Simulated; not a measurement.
# Run report: LaSi$_{2}$, single-point calculation

LaSi$_{2}$ (6 atoms in the cell), set up with DFT, PBE, plane waves, PAW, spin-orbit coupling.

The structure was built on a prototype by a generator; it need not be a known phase.

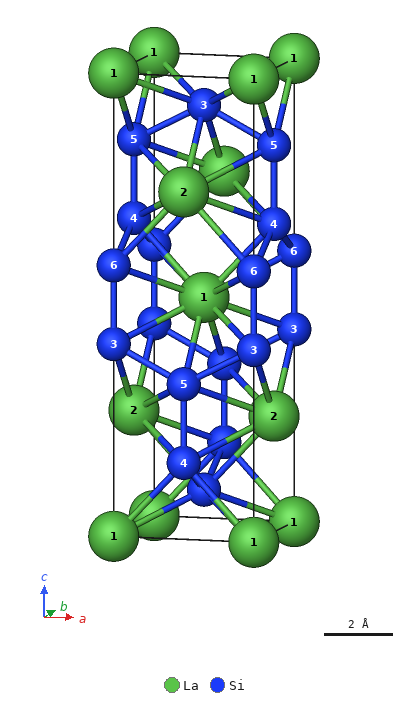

Figure 1. The structure as given in the input (ball-and-stick view of the cell 2 times as large as that of the calculation, set on its symmetry axes, seen slightly off an axis; atoms are numbered from 1 in the order of the input). Near neighbours in the crystal (not all of them lie inside the picture): La has 12 Si at 3.16 to 3.28 Å; Si has 6 La at 3.16 to 3.28 Å and 3 Si at 2.36 to 2.44 Å.

## Input file
```yaml
crystal:
  lattice:
    - [-2.1658560299, 2.1658560299, 6.9578198592]
    - [2.1658560299, -2.1658560299, 6.9578198592]
    - [2.1658560299, 2.1658560299, -6.9578198592]
  atoms:
    - { symbol: La, position: [0.0, 0.0, 0.0] }
    - { symbol: La, position: [0.75, 0.25, 0.5] }
    - { symbol: Si, position: [0.4151487874, 0.4151487874, 0.0] }
    - { symbol: Si, position: [0.1651487874, 0.6651487874, 0.5] }
    - { symbol: Si, position: [0.3348512126, 0.8348512126, 0.5] }
    - { symbol: Si, position: [0.5848512126, 0.5848512126, 0.0] }
basis:
  ecutwfc: 420
  ecutrho_ratio: 4
kpoints:
  mp_grid: { grid: [10, 10, 10] }
hamiltonian:
  xc: pbe
scf:
  occupations: { method: gaussian, width: 0.05 }
  max_iter: 100
output:
  forces: true
  stress: true
magnetization:
  noncollinear: true
  spin_orbit: true
  spin_polarized: 2.5
```

Launch command:
```bash
dft run input.yaml --threads 4 --pin off --max-ram 8192MiB --backend cpu --events-out ev --progress --plain --runs-dir out
```

## Output
```
Error: YAML parse error: error: line 29 column 19: invalid boolean (strict mode expects true/false)
  --> <input>:29:19
   |
27 |   noncollinear: true
28 |   spin_orbit: true
29 |   spin_polarized: 2.5
   |                   ^ invalid boolean (strict mode expects true/false)
```

## Outcome

| quantity | value |
| --- | --- |
| outcome | refused by the program |
| space group (tolerance 0.01 Å) | I4₁/amd (141) |
| hardware | 4 threads of Intel Xeon (Granite Rapids), 32 GiB of memory available, shared host |

## Diagnosis

This input holds a deliberate fault: a value of the wrong type (`magnetization.spin_polarized`). The program refused the input: “YAML parse error: error: line 29 column 19: invalid boolean (strict mode expects true/false) --> <input>:29:19 | 27 | noncollinear: true 28 | spin_orbit: true 29 | spin_polarized: 2.5 | ^ invalid boolean (strict mode expects true/false)”

The run behind this (6 atoms in its input) lasted 0.02 s of wall time on 4 threads of Intel Xeon 6975P-C (Granite Rapids). The machine was shared, so the time is rough. The program was a development build.
